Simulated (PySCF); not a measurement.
# C4H3FSe2, charge +1, doublet, SMILES `FC1=C[Se+]C=C[Se]1`: electronic structure

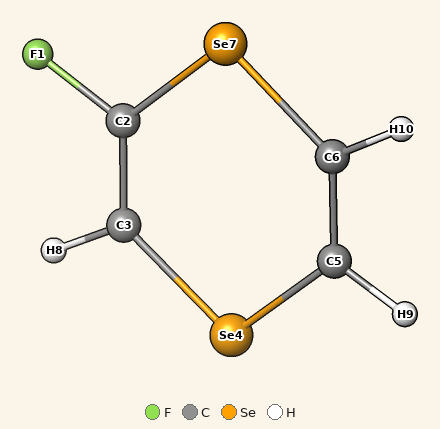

The molecule, with its atoms numbered as below. No frequency check shows the geometry to be a minimum.

Cartesian coordinates (Å):

```
F1      -1.5732   -2.1500    0.0000
C2      -0.7362   -1.1218    0.0000
C3       0.5861   -1.3602    0.0000
Se4      1.9707   -0.1240    0.0000
C5       1.0281    1.4866    0.0000
C6      -0.2944    1.7083    0.0000
Se7     -1.7148    0.4885    0.0000
H8       0.9094   -2.3962    0.0000
H9       1.6950    2.3418    0.0000
H10     -0.6477    2.7332    0.0000
```

## 1. Bonding charge

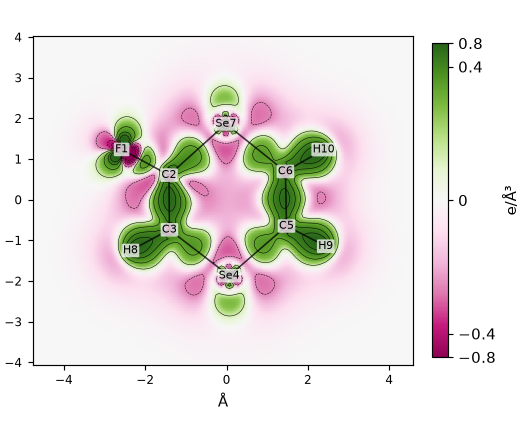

Deformation density (molecule less spherical, spin-averaged free atoms) in the molecular plane; colour scale in e/Å³, logarithmic beyond ±0.1; green: gain, pink: loss.

Method: B3LYP/def2-SVPD; geometry: GFN2-xTB; program: PySCF. The stability of the open-shell solution wasn't checked. GFN2-xTB doesn't know the spin state, so this open-shell geometry is rough.

Describe the bonding that the map shows.

Answer. The five largest and four smallest: C6–H10: +0.75 e/Å³ at the bond critical point (bond length 1.08 Å). C5–H9: +0.75 e/Å³ at the bond critical point (bond length 1.08 Å). C3–H8: +0.73 e/Å³ at the bond critical point (bond length 1.08 Å). C2–C3: +0.70 e/Å³ at the bond critical point (bond length 1.34 Å). C5–C6: +0.67 e/Å³ at the bond critical point (bond length 1.34 Å). C6–Se7: +0.21 e/Å³ at the bond critical point (bond length 1.87 Å). C2–Se7: +0.21 e/Å³ at the bond critical point (bond length 1.88 Å). C3–Se4: +0.20 e/Å³ at the bond critical point (bond length 1.86 Å). F1–C2: +0.07 e/Å³ at the bond critical point (bond length 1.33 Å); up to 0.6 Å beside the axis the gain reaches +0.28 e/Å³. In all, 2.1 electrons gather in the regions of gain relative to the promolecule of neutral atoms (the regions of loss give up this much and the cation's charge besides). A small or negative value marks a very polar bond, one between electron-rich atoms, whose free-atom densities already overlap strongly, a long bond to a heavier atom, or a closed-shell contact such as a hydrogen bond.

Where do the Hirshfeld charges lie?

Answer. The highest Hirshfeld charge is on Se4 (+0.38 e), the lowest on C3 (−0.05 e).

```json
{"atom": "F1", "charge (e)": "−0.03"}
{"atom": "C2", "charge (e)": "+0.10"}
{"atom": "C3", "charge (e)": "−0.05"}
{"atom": "Se4", "charge (e)": "+0.38"}
{"atom": "C5", "charge (e)": "−0.03"}
{"atom": "C6", "charge (e)": "−0.02"}
{"atom": "Se7", "charge (e)": "+0.36"}
{"atom": "H8", "charge (e)": "+0.10"}
{"atom": "H9", "charge (e)": "+0.10"}
{"atom": "H10", "charge (e)": "+0.10"}
```

## 2. Bond critical points

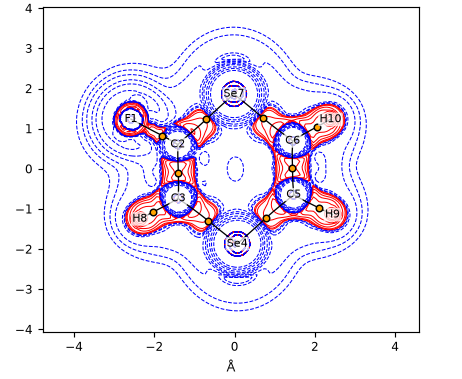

Negative Laplacian of the density (−∇²ρ) in the molecular plane (solid red lines positive, dashed blue lines negative, contours at ±0.02 to ±8 a.u.), with bond paths and bond critical points (dots).

At which bond critical points in this plane is charge locally concentrated, and at which depleted?

Answer. Concentrated (∇²ρ < 0): C2–C3 (−0.90 a.u.); C5–C6 (−0.86 a.u.); C6–H10 (−1.15 a.u.); C5–H9 (−1.14 a.u.); C3–H8 (−1.13 a.u.); C3–Se4 (−0.19 a.u.); Se4–C5 (−0.20 a.u.); C6–Se7 (−0.20 a.u.); C2–Se7 (−0.17 a.u.). Depleted (∇²ρ > 0): F1–C2 (+0.12 a.u., H = −0.395). A positive Laplacian with clearly negative H marks a strongly polar covalent bond, whose critical point lies close to the core of the less electronegative atom.

Where along F1–C2 does the critical point lie?

Answer. 0.88 Å from F1 and 0.44 Å from C2.

## 3. Electrostatic potential

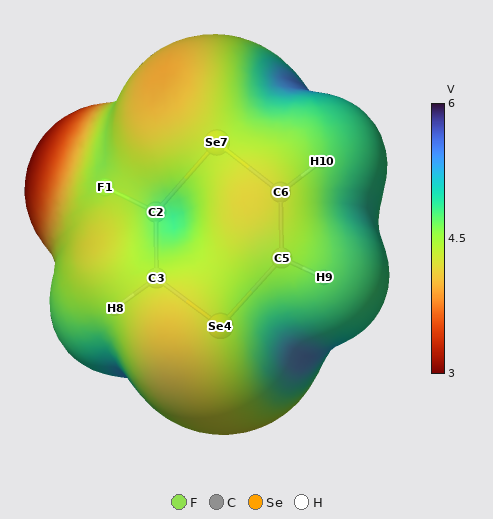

Electrostatic potential on the surface of electron density 0.001 a.u.

Where are the extremes of the potential on the surface?

Answer. Highest: 5.54 V, 1.7 Å from H9. Further maxima include 4.84 V, off the C2–C3 bond (2.3 Å from its atoms). Lowest: 3.01 V, 1.6 Å from F1. Further minima include 3.92 V, off the molecular plane, over Se7 (2.3 Å), and at like points elsewhere; 4.00 V, off the molecular plane, over Se4 (2.3 Å), and at like points elsewhere. The surface is sampled at points, so like sites can differ by a few per cent and only the strongest of them is named.

What volume does the surface enclose?

Answer. About 144 Å³.

## 4. Spin density

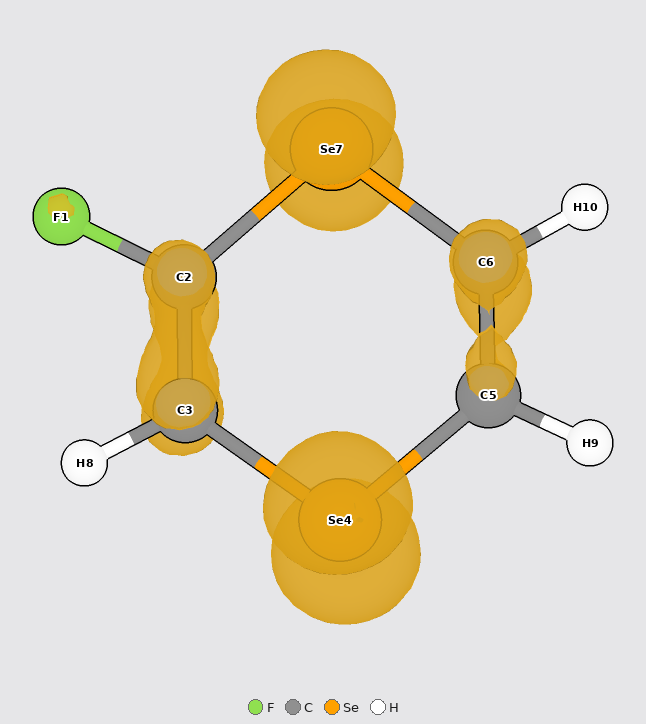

Spin density ρα − ρβ at ±0.05 e/Å³ (yellow: excess α, teal: excess β).

Give the atomic spin populations that go with this picture.

Answer. Hirshfeld spin populations: Se4 +0.35, Se7 +0.30, C3 +0.10, C6 +0.09 and C2 +0.08. ⟨S²⟩ = 0.75, as for a pure state.

## 5. Removing or adding an electron

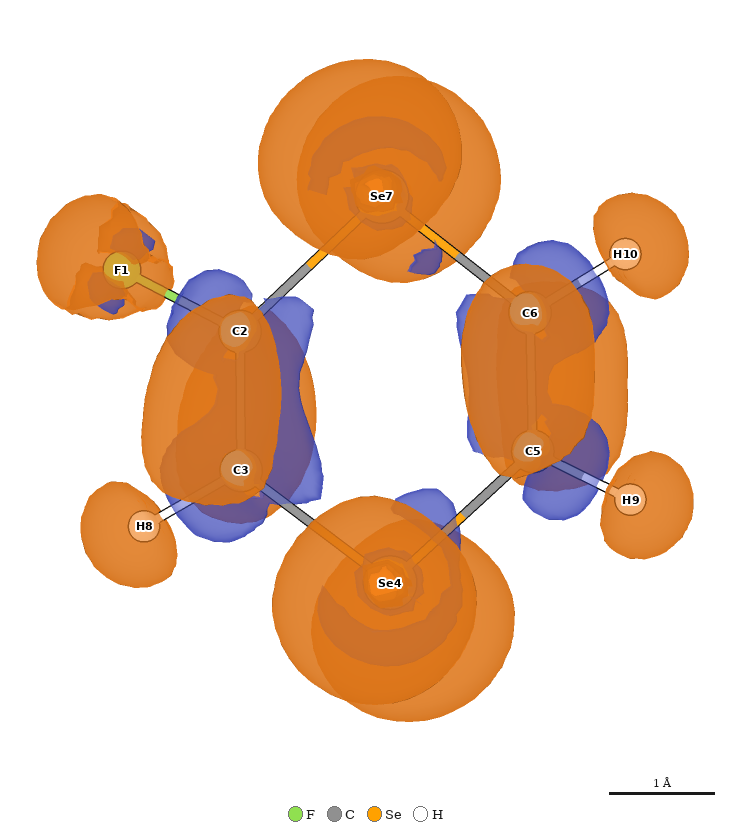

Fukui function f⁻ = ρ(N) − ρ(N−1) at fixed geometry, surfaces at ±0.015 e/Å³ (orange positive, blue negative).

PySCF calculation, PBE0/cc-pVDZ, gas phase; geometry: GFN2-xTB. GFN2-xTB doesn't know the spin state, so this open-shell geometry is rough.

On which atoms does the density change most on removal of an electron?

Answer. f⁻ (Hirshfeld-condensed) is largest on Se4 (0.28) and Se7 (0.27); the vertical ionisation energy is 13.16 eV (to the singlet dication, which needn't be its lowest state). Condensed values hint at sites of electrophilic attack but needn't mark the atom that reacts. Shares this close don't rank the sites. Orbital relaxation makes it negative in places (0.14 e in all).

The PySCF runs shown took 2.2 min and 3 min on 1 thread of Intel(R) Xeon(R) Processor @ 2.50GHz (Skylake/Cascade Lake), with other jobs on the host.
